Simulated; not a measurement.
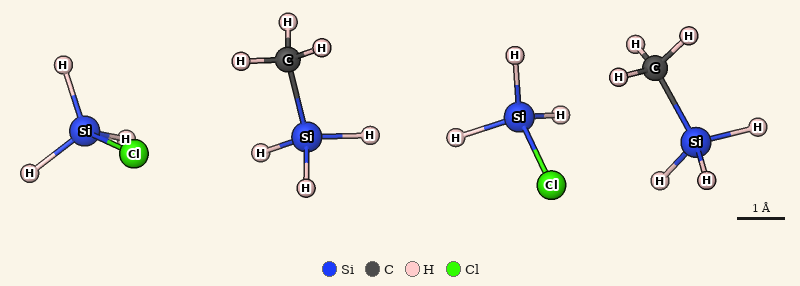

Two geometries of CH9ClSi2, drawn at one scale. One is the start of a relaxation, the other its converged end. The picture is a ball-and-stick view, seen at a tilt.

These are results of RKS PBE/def2-SVP, not measurements. Set-up: no spin polarisation; force threshold 0.03 eV/Å; at most 50 steps.

> Which one is relaxed?

The left one is the relaxed one. The run was meant to prepare an end point of a later path (reaction) calculation, from a guessed geometry; whether the relaxed structure still is that end point isn't judged here. The energy falls by 0.203 eV in 21 accepted moves (22 points after the start). The largest force component goes from 0.6 to 0.027 eV/Å. The line search rejected the trial step at point 3 of the run, counted from 0. The forces were under the threshold at step 20 (counted from 0), but the run went on from there. An H atom moves most after the best rigid fit: 1.35 Å. Largest moves by element: H 1.35 Å, Si 0.82 Å, Cl 0.81 Å, C 0.78 Å. Among the contacts that change: Cl–Si 2.115 → 2.089 Å, C–Si 1.878 → 1.892 Å, H–Si 1.493 → 1.499 Å, C–H 1.103 → 1.109 Å. Bond angles that change, for instance: H–Si–Cl 106.0° → 108.5°, H–C–H 110.8° → 108.5°, Si–C–H 113.1° → 110.9°.

Limits of the set-up: the start holds two separate molecules, 2.4 Å apart at their closest, whose relative position is a soft coordinate and is computed without a dispersion correction.

Time and hardware: the PBE/def2-SVP relaxation behind this (13 atoms in its input) took 42 s (wall time) on 2 threads of Arm Neoverse V2, with a peak memory of 0.15 GiB. The command was `dft run input.yaml --threads 2 --pin off --max-ram 3072MiB --backend cpu --events-out ev --progress --plain --runs-dir out`. The host was shared, so the time is rough. The program was a development build.
